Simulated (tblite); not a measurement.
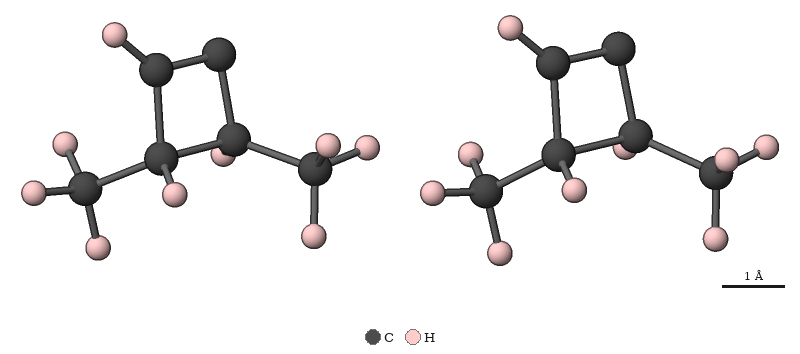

Two geometries of C6H9 (multiplicity 2), drawn at one scale. One is the start of a relaxation, the other its converged end. The picture is a ball-and-stick view, seen at a tilt.

The calculation used tblite, GFN2-xTB geometry optimisation, gas phase. 

Which one is relaxed?

Answer. The right one is the relaxed one. The atom that moves furthest after the best rigid fit is an H atom (0.24 Å). Largest moves by element: H 0.24 Å, C 0.13 Å. Among the contacts that change: C–C 1.484 → 1.561 Å, C–C 1.458 → 1.510 Å, C–C 1.480 → 1.525 Å, C–H 1.128 → 1.088 Å. Among the angles between lasting bonds that change: C–C–C 111.5° → 116.9°, C–C–C 111.8° → 115.4°, C–C–H 115.1° → 111.7°. The energy falls by 8.53 kcal/mol in 63 geometry steps.

Time and hardware: the GFN2-xTB geometry optimisation behind this (15 atoms in its input) took 0.27 s on one thread of AMD EPYC 7B13, with a peak memory of 0.18 GiB. The host was shared with other jobs, which can slow a run.
